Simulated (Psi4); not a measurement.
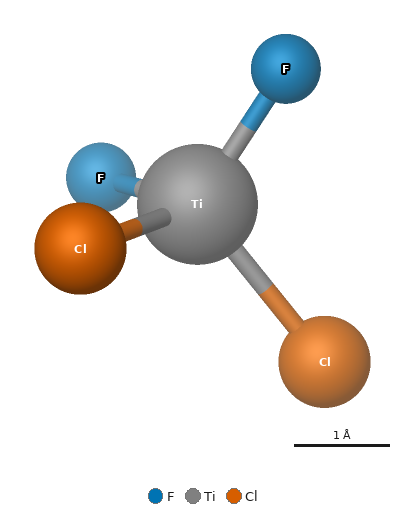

Fig. 1: The structure as given in the input (ball-and-stick view, seen at a tilt). Sticks mark near contacts. Bond lengths as drawn: Cl–Ti 2.17 Å and F–Ti 1.73 Å.

**Run report: TiCl$_{2}$F$_{2}$, single-point calculation**

The run: single-point calculation of TiCl$_{2}$F$_{2}$, SMILES [F][Ti]([F])([Cl])[Cl]. Method and program: B3LYP/cc-pVTZ, RKS (Psi4 1.11).

The geometry comes from this level: PBE0-D4/def2-TZVP.

Input (calc.py)
```python
import psi4

psi4.set_memory(1600000000)
psi4.set_num_threads(1)
psi4.set_output_file('psi4.out', False)

m = psi4.geometry("""
0 1
F     -0.136700    -0.246700     1.769300
Ti     0.055200    -0.056400     0.057100
F      1.386100    -1.030000    -0.477000
Cl    -1.758200    -0.694200    -0.949800
Cl     0.453600     2.027300    -0.399500
units angstrom
symmetry c1
""")

psi4.set_options({
    'basis': 'cc-pVTZ',
    'scf_type': 'df',
    'basis_guess': True,
})

e, wfn = psi4.energy("b3lyp", return_wfn=True)
print(f'total energy {e:.8f} hartree = {e * 27.211386:.5f} eV')
```

Machine: 1 thread of Intel Xeon (Granite Rapids), 16 GiB of memory available, shared host.

Command:
```bash
python calc.py
```

The program's output
```
Psi4 1.11 release

  //>>>>>>>>>>>>>>>>>>>>>>>>>>>>>>>>>>>//
  //      Guess SCF, pcseg-0 Basis     //
  //<<<<<<<<<<<<<<<<<<<<<<<<<<<<<<<<<<<//

   => Loading Basis Set <=

    Name: PCSEG-0
    Role: ORBITAL
    Keyword: BASIS

         ---------------------------------------------------------
                           SCF Castup computation
         ---------------------------------------------------------
                                   SCF
                              RKS Reference
                        1 Threads,   1525 MiB Core
         ---------------------------------------------------------

  ==> Geometry <==

    Molecular point group: c1
    Full point group: C1

    Geometry (in Angstrom), charge = 0, multiplicity = 1:

       Center              X                  Y                   Z               Mass
    ------------   -----------------  -----------------  -----------------  -----------------
         F           -0.013292692460    -0.372804329269     1.896921862251    18.998403162730
         TI           0.178607307540    -0.182504329269     0.184721862251    47.947941980000
         F            1.509507307540    -1.156104329269    -0.349378137749    18.998403162730
         CL          -1.634792692460    -0.820304329269    -0.822178137749    34.968852682000
         CL           0.577007307540     1.901195670731    -0.271878137749    34.968852682000

  Running in c1 symmetry.

  Rotational constants: A =      0.08117  B =      0.05693  C =      0.04786 [cm^-1]
  Rotational constants: A =   2433.33659  B =   1706.68671  C =   1434.79426 [MHz]
  Nuclear repulsion =  462.845127802767365

  Charge       = 0
  Multiplicity = 1
  Electrons    = 74
  Nalpha       = 37
  Nbeta        = 37

  ==> Algorithm <==

  SCF Algorithm Type is DF.
  DIIS enabled.
  MOM disabled.
  Fractional occupation disabled.
  Guess Type is SAD.
  Energy threshold   = 1.00e-06
  Density threshold  = 1.00e-06
  Integral threshold = 1.00e-12

  ==> Primary Basis <==

  Basis Set: PCSEG-0
    Blend: PCSEG-0
    Number of shells: 34
    Number of basis functions: 68
    Number of Cartesian functions: 70
    Spherical Harmonics?: true
    Max angular momentum: 2

  ==> DFT Potential <==

   => LibXC <=

    Version 7.1.2

   => Composite Functional: B3LYP <=

    B3LYP Hyb-GGA Exchange-Correlation Functional

    Deriv               =              1
    GGA                 =           TRUE
    Meta                =          FALSE

    Exchange Hybrid     =           TRUE
    MP2 Hybrid          =          FALSE

   => Exchange Functionals <=

    0.0800   Slater exchange
    0.7200         Becke 88

   => Exact (HF) Exchange <=

    0.2000               HF

   => Correlation Functionals <=

    0.1900   Vosko, Wilk & Nusair (VWN5_RPA)
    0.8100   Lee, Yang & Parr

   => LibXC Density Thresholds  <==

    XC_HYB_GGA_XC_B3LYP:  1.00E-15

   => Molecular Quadrature <=

    Radial Scheme          =       TREUTLER
    Pruning Scheme         =           NONE
    Nuclear Scheme         =       TREUTLER

    Blocking Scheme        =         OCTREE
    BS radius alpha        =              1
    Pruning alpha          =              1
    Radial Points          =             75
    Spherical Points       =            302
    Total Points           =         109075
    Total Blocks           =            918
    Max Points             =            255
    Max Functions          =             61
    Weights Tolerance      =       1.00E-15

   => Loading Basis Set <=

    Name: (PCSEG-0 AUX)
    Role: JKFIT
    Keyword: DF_BASIS_SCF

  ==> Integral Setup <==

  DFHelper Memory: AOs need 0.026 GiB; user supplied 0.982 GiB.
  SCF_SUBTYPE=INCORE selected. In-core MEM_DF algorithm will be used.
  Using in-core AOs.

  ==> MemDFJK: Density-Fitted J/K Matrices <==

    J tasked:                   Yes
    K tasked:                   Yes
    wK tasked:                   No
    Memory [MiB]:              1005
    Algorithm:                 Core
    Schwarz Cutoff:           1E-12
    Mask sparsity (%):       8.4343
    Fitting Condition:        1E-10

   => Auxiliary Basis Set <=

  Basis Set: (PCSEG-0 AUX)
    Blend: DEF2-UNIVERSAL-JKFIT
    Number of shells: 184
    Number of basis functions: 674
    Number of Cartesian functions: 873
    Spherical Harmonics?: true
    Max angular momentum: 6

  Cached 100.0% of DFT collocation blocks in 0.136 [GiB].

  Minimum eigenvalue in the overlap matrix is 2.6552126784E-02.
  Reciprocal condition number of the overlap matrix is 8.0943535894E-03.
    Using symmetric orthogonalization.

  ==> Pre-Iterations <==

  SCF Guess: Superposition of Atomic Densities via on-the-fly atomic UHF (no occupation information).

   -------------------------
    Irrep   Nso     Nmo
   -------------------------
     A         68      68
   -------------------------
    Total      68      68
   -------------------------

  ==> Iterations <==

                           Total Energy        Delta E     RMS |[F,P]|

   @DF-RKS iter SAD: -1965.58497330916816   -1.96558e+03   0.00000e+00
   @DF-RKS iter   1: -1966.12014771081954   -5.35174e-01   1.31225e-02 DIIS/ADIIS
   @DF-RKS iter   2: -1950.86981675446805    1.52503e+01   8.70180e-02 DIIS/ADIIS
   @DF-RKS iter   3: -1964.56348852215069   -1.36937e+01   3.65839e-02 DIIS/ADIIS
   @DF-RKS iter   4: -1966.25590858933401   -1.69242e+00   1.10029e-02 DIIS/ADIIS
   @DF-RKS iter   5: -1966.44967344151291   -1.93765e-01   5.95276e-03 DIIS/ADIIS
   @DF-RKS iter   6: -1966.50209310554419   -5.24197e-02   1.32000e-03 DIIS/ADIIS
   @DF-RKS iter   7: -1966.50581259092814   -3.71949e-03   4.61295e-04 DIIS/ADIIS
   @DF-RKS iter   8: -1966.50628769864443   -4.75108e-04   1.03491e-04 DIIS/ADIIS
   @DF-RKS iter   9: -1966.50630914840849   -2.14498e-05   2.83758e-05 DIIS
   @DF-RKS iter  10: -1966.50631060021692   -1.45181e-06   9.23751e-06 DIIS
   @DF-RKS iter  11: -1966.50631076548211   -1.65265e-07   2.84802e-06 DIIS
   @DF-RKS iter  12: -1966.50631078693505   -2.14529e-08   2.14838e-07 DIIS
  Energy and wave function converged.

  ==> Post-Iterations <==

   Electrons on quadrature grid:
      Ntotal   =   73.9998474508 ; deviation = -1.525e-04

    Orbital Energies [Eh]
    ---------------------

    Doubly Occupied:

       1A   -179.242548     2A   -101.507423     3A   -101.507371
       4A    -24.725884     5A    -24.725863     6A    -20.025656
       7A    -16.987090     8A    -16.986361     9A    -16.986078
      10A     -9.366617    11A     -9.366615    12A     -7.256894
      13A     -7.256859    14A     -7.252752    15A     -7.252748
      16A     -7.252440    17A     -7.252419    18A     -2.488033
      19A     -1.544359    20A     -1.531365    21A     -1.519646
      22A     -1.176987    23A     -1.165410    24A     -0.830951
      25A     -0.824174    26A     -0.491272    27A     -0.490642
      28A     -0.472476    29A     -0.470965    30A     -0.466253
      31A     -0.444008    32A     -0.408022    33A     -0.400098
      34A     -0.383777    35A     -0.365657    36A     -0.362103
      37A     -0.350955

    Virtual:

      38A     -0.148833    39A     -0.144812    40A     -0.122993
      41A     -0.105711    42A     -0.093759    43A     -0.008765
      44A      0.174541    45A      0.209227    46A      0.216573
      47A      0.225079    48A      0.576771    49A      0.587877
      50A      0.588891    51A      0.624491    52A      0.669037
      53A      0.750892    54A      0.760759    55A      0.983873
      56A      0.994149    57A      0.995741    58A      0.996368
      59A      1.100946    60A      1.169221    61A      1.507913
      62A      1.528619    63A      1.768981    64A      1.844496
      65A      1.913226    66A      1.949254    67A      2.050121
      68A      2.095009

    Final Occupation by Irrep:
              A
    DOCC [    37 ]
    NA   [    37 ]
    NB   [    37 ]

  @DF-RKS Final Energy: -1966.50631078693505

   => Energetics <=

    Nuclear Repulsion Energy =            462.8451278027673652
    One-Electron Energy =               -3628.1290625939382153
    Two-Electron Energy =                1294.8759143654833679
    DFT Exchange-Correlation Energy =     -96.0982903612474502
    Empirical Dispersion Energy =           0.0000000000000000
    VV10 Nonlocal Energy =                  0.0000000000000000
    Total Energy =                      -1966.5063107869350461

Computation Completed

  //>>>>>>>>>>>>>>>>>>>>>>>>>>>>>>>>>>>//
  //               B3LYP               //
  //<<<<<<<<<<<<<<<<<<<<<<<<<<<<<<<<<<<//

   => Loading Basis Set <=

    Name: CC-PVTZ
    Role: ORBITAL
    Keyword: BASIS

         ---------------------------------------------------------
                                   SCF
                              RKS Reference
                        1 Threads,   1525 MiB Core
         ---------------------------------------------------------

  ==> Geometry <==

    Molecular point group: c1
    Full point group: C1

    Geometry (in Angstrom), charge = 0, multiplicity = 1:

       Center              X                  Y                   Z               Mass
    ------------   -----------------  -----------------  -----------------  -----------------
         F           -0.013292692460    -0.372804329269     1.896921862251    18.998403162730
         TI           0.178607307540    -0.182504329269     0.184721862251    47.947941980000
         F            1.509507307540    -1.156104329269    -0.349378137749    18.998403162730
         CL          -1.634792692460    -0.820304329269    -0.822178137749    34.968852682000
         CL           0.577007307540     1.901195670731    -0.271878137749    34.968852682000

  Running in c1 symmetry.

  Rotational constants: A =      0.08117  B =      0.05693  C =      0.04786 [cm^-1]
  Rotational constants: A =   2433.33659  B =   1706.68671  C =   1434.79426 [MHz]
  Nuclear repulsion =  462.845127802767365

  Charge       = 0
  Multiplicity = 1
  Electrons    = 74
  Nalpha       = 37
  Nbeta        = 37

  ==> Algorithm <==

  SCF Algorithm Type is DF.
  DIIS enabled.
  MOM disabled.
  Fractional occupation disabled.
  Guess Type is SAD.
  Energy threshold   = 1.00e-06
  Density threshold  = 1.00e-06
  Integral threshold = 1.00e-12

  ==> Primary Basis <==

  Basis Set: CC-PVTZ
    Blend: CC-PVTZ
    Number of shells: 64
    Number of basis functions: 196
    Number of Cartesian functions: 232
    Spherical Harmonics?: true
    Max angular momentum: 4

  ==> DFT Potential <==

   => LibXC <=

    Version 7.1.2

   => Composite Functional: B3LYP <=

    B3LYP Hyb-GGA Exchange-Correlation Functional

    Deriv               =              1
    GGA                 =           TRUE
    Meta                =          FALSE

    Exchange Hybrid     =           TRUE
    MP2 Hybrid          =          FALSE

   => Exchange Functionals <=

    0.0800   Slater exchange
    0.7200         Becke 88

   => Exact (HF) Exchange <=

    0.2000               HF

   => Correlation Functionals <=

    0.1900   Vosko, Wilk & Nusair (VWN5_RPA)
    0.8100   Lee, Yang & Parr

   => LibXC Density Thresholds  <==

    XC_HYB_GGA_XC_B3LYP:  1.00E-15

   => Molecular Quadrature <=

    Radial Scheme          =       TREUTLER
    Pruning Scheme         =           NONE
    Nuclear Scheme         =       TREUTLER

    Blocking Scheme        =         OCTREE
    BS radius alpha        =              1
    Pruning alpha          =              1
    Radial Points          =             75
    Spherical Points       =            302
    Total Points           =         109516
    Total Blocks           =            924
    Max Points             =            256
    Max Functions          =            196
    Weights Tolerance      =       1.00E-15

   => Loading Basis Set <=

    Name: (CC-PVTZ AUX)
    Role: JKFIT
    Keyword: DF_BASIS_SCF

  Computing basis projection from PCSEG-0 to CC-PVTZ

  ==> Integral Setup <==

  DFHelper Memory: AOs need 0.204 GiB; user supplied 0.648 GiB.
  SCF_SUBTYPE=INCORE selected. In-core MEM_DF algorithm will be used.
  Using in-core AOs.

  ==> MemDFJK: Density-Fitted J/K Matrices <==

    J tasked:                   Yes
    K tasked:                   Yes
    wK tasked:                   No
    Memory [MiB]:               663
    Algorithm:                 Core
    Schwarz Cutoff:           1E-12
    Mask sparsity (%):       0.4998
    Fitting Condition:        1E-10

   => Auxiliary Basis Set <=

  Basis Set: (CC-PVTZ AUX)
    Blend: CC-PVTZ-JKFIT + DEF2-UNIVERSAL-JKFIT
    Number of shells: 182
    Number of basis functions: 664
    Number of Cartesian functions: 859
    Spherical Harmonics?: true
    Max angular momentum: 6

  Cached 100.0% of DFT collocation blocks in 0.469 [GiB].

  Minimum eigenvalue in the overlap matrix is 6.8859734606E-05.
  Reciprocal condition number of the overlap matrix is 1.4799123138E-05.
    Using symmetric orthogonalization.

  ==> Pre-Iterations <==

  SCF Guess: Orbitals guess was supplied from a previous computation.

   -------------------------
    Irrep   Nso     Nmo
   -------------------------
     A        196     196
   -------------------------
    Total     196     196
   -------------------------

  ==> Iterations <==

                           Total Energy        Delta E     RMS |[F,P]|

   @DF-RKS iter   0: -1969.75654358241081   -1.96976e+03   1.06018e-02
   @DF-RKS iter   1: -1970.00140987059262   -2.44866e-01   1.49129e-03 DIIS/ADIIS
   @DF-RKS iter   2: -1969.85638082072342    1.45029e-01   3.83585e-03 DIIS/ADIIS
   @DF-RKS iter   3: -1970.01190489445821   -1.55524e-01   9.67802e-04 DIIS/ADIIS
   @DF-RKS iter   4: -1970.02731146391920   -1.54066e-02   2.86102e-04 DIIS/ADIIS
   @DF-RKS iter   5: -1970.02872838175472   -1.41692e-03   8.82826e-05 DIIS
   @DF-RKS iter   6: -1970.02882338732638   -9.50056e-05   1.45991e-05 DIIS
   @DF-RKS iter   7: -1970.02882611927271   -2.73195e-06   2.73341e-06 DIIS
   @DF-RKS iter   8: -1970.02882625728739   -1.38015e-07   8.19122e-07 DIIS
  Energy and wave function converged.

  ==> Post-Iterations <==

   Electrons on quadrature grid:
      Ntotal   =   74.0000913264 ; deviation = 9.133e-05

    Orbital Energies [Eh]
    ---------------------

    Doubly Occupied:

       1A   -178.996388     2A   -101.582167     3A   -101.582165
       4A    -24.715771     5A    -24.715753     6A    -20.033107
       7A    -16.744406     8A    -16.743789     9A    -16.743450
      10A     -9.488744    11A     -9.488742    12A     -7.247122
      13A     -7.247121    14A     -7.245219    15A     -7.245218
      16A     -7.245000    17A     -7.244998    18A     -2.496263
      19A     -1.620160    20A     -1.612093    21A     -1.603949
      22A     -1.188420    23A     -1.180250    24A     -0.839228
      25A     -0.833537    26A     -0.501155    27A     -0.499062
      28A     -0.480882    29A     -0.478055    30A     -0.473030
      31A     -0.454206    32A     -0.412366    33A     -0.404223
      34A     -0.384038    35A     -0.367451    36A     -0.363182
      37A     -0.352388

    Virtual:

      38A     -0.140647    39A     -0.136968    40A     -0.115168
      41A     -0.098871    42A     -0.088889    43A     -0.018528
      44A      0.023259    45A      0.025882    46A      0.028237
      47A      0.103429    48A      0.105764    49A      0.109191
      50A      0.111255    51A      0.114092    52A      0.120452
      53A      0.156122    54A      0.166462    55A      0.175677
      56A      0.233603    57A      0.285688    58A      0.323883
      59A      0.336234    60A      0.344128    61A      0.351407
      62A      0.369162    63A      0.397486    64A      0.408144
      65A      0.416678    66A      0.424364    67A      0.427256
      68A      0.460109    69A      0.471205    70A      0.487744
      71A      0.514426    72A      0.522799    73A      0.595803
      74A      0.604316    75A      0.610687    76A      0.643388
      77A      0.661643    78A      0.669151    79A      0.691658
      80A      0.732630    81A      0.787800    82A      0.792515
      83A      0.836044    84A      0.848385    85A      0.937617
      86A      0.954700    87A      0.968911    88A      1.004394
      89A      1.023244    90A      1.035480    91A      1.072834
      92A      1.215769    93A      1.239192    94A      1.292032
      95A      1.315487    96A      1.559048    97A      1.590524
      98A      1.622528    99A      1.724900   100A      1.766800
     101A      1.768661   102A      1.809496   103A      1.847457
     104A      1.864243   105A      1.866057   106A      1.866525
     107A      1.879837   108A      1.888226   109A      1.897733
     110A      1.905551   111A      1.939997   112A      1.945459
     113A      1.969587   114A      1.971478   115A      1.977562
     116A      1.998830   117A      2.036571   118A      2.036803
     119A      2.047101   120A      2.049051   121A      2.049724
     122A      2.063088   123A      2.072467   124A      2.080638
     125A      2.128255   126A      2.139715   127A      2.165090
     128A      2.196448   129A      2.244805   130A      2.255833
     131A      2.274640   132A      2.290346   133A      2.327274
     134A      2.336726   135A      2.348855   136A      2.353359
     137A      2.359717   138A      2.360254   139A      2.403232
     140A      2.432956   141A      2.440936   142A      2.449451
     143A      2.649229   144A      3.082712   145A      3.102351
     146A      3.113460   147A      3.156104   148A      3.178979
     149A      3.195517   150A      3.223684   151A      3.225948
     152A      3.412234   153A      3.440801   154A      3.520292
     155A      3.551566   156A      3.571417   157A      3.584070
     158A      3.600701   159A      3.612852   160A      3.643459
     161A      3.774809   162A      3.914099   163A      4.668912
     164A      4.674574   165A      4.682580   166A      4.702709
     167A      5.132528   168A      5.151781   169A      5.243415
     170A      5.246775   171A      6.822161   172A      6.822679
     173A      6.825402   174A      6.828898   175A      6.849655
     176A      6.860361   177A      6.868353   178A      6.873261
     179A      6.950321   180A      6.966209   181A      6.966365
     182A      6.996056   183A      7.089130   184A      7.099628
     185A      8.246138   186A      8.247308   187A      8.275647
     188A      8.288488   189A      8.573597   190A      8.619078
     191A      8.619312   192A      8.671433   193A      8.717576
     194A      8.794219   195A     11.639683   196A     11.667718

    Final Occupation by Irrep:
              A
    DOCC [    37 ]
    NA   [    37 ]
    NB   [    37 ]

  @DF-RKS Final Energy: -1970.02882625728739

   => Energetics <=

    Nuclear Repulsion Energy =            462.8451278027673652
    One-Electron Energy =               -3635.5748050656757187
    Two-Electron Energy =                1299.0386705829669154
    DFT Exchange-Correlation Energy =     -96.3378195773459396
    Empirical Dispersion Energy =           0.0000000000000000
    VV10 Nonlocal Energy =                  0.0000000000000000
    Total Energy =                      -1970.0288262572873919

Computation Completed

Properties will be evaluated at   0.000000,   0.000000,   0.000000 [a0]

Properties computed using the SCF density matrix

 Multipole Moments:

 ------------------------------------------------------------------------------------
     Multipole            Electronic (a.u.)      Nuclear  (a.u.)        Total (a.u.)
 ------------------------------------------------------------------------------------

 L = 1.  Multiply by 2.5417464519 to convert [e a0] to [Debye]
 Dipole X            :          1.0562115           -1.1093812           -0.0531697
 Dipole Y            :         -1.0792149            1.1336082            0.0543934
 Dipole Z            :          1.0922553           -1.1474081           -0.0551527
 Magnitude           :                                                    0.0939546

 ------------------------------------------------------------------------------------

	total time  =         15 seconds =       0.25 minutes
```

Standard output
```
total energy -1970.02882626 hartree = -53607.21482 eV
```

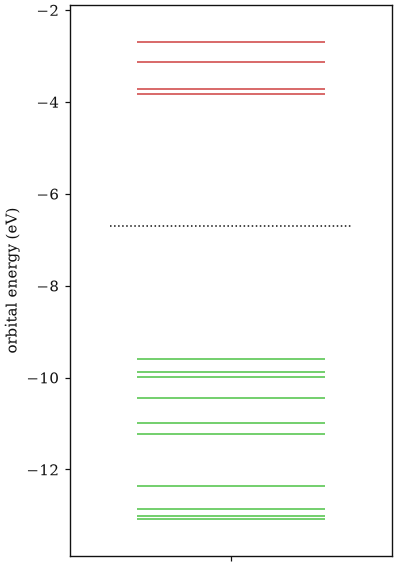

Fig. 2: Orbital energies near the frontier; the dotted line parts filled from empty levels, and levels within 0.02 eV of each other stand side by side. Highest filled −9.59 eV, lowest empty −3.83 eV, 5.76 eV apart.

Summary

| quantity | value |
| --- | --- |
| outcome | converged |
| total energy | −1970.028826 hartree |
| basis functions | 196 |
| HOMO | −9.59 eV |
| LUMO | −3.83 eV |
| dipole moment | 0.24 D |
| wall time | 16 s |
| peak memory | 0.94 GiB |
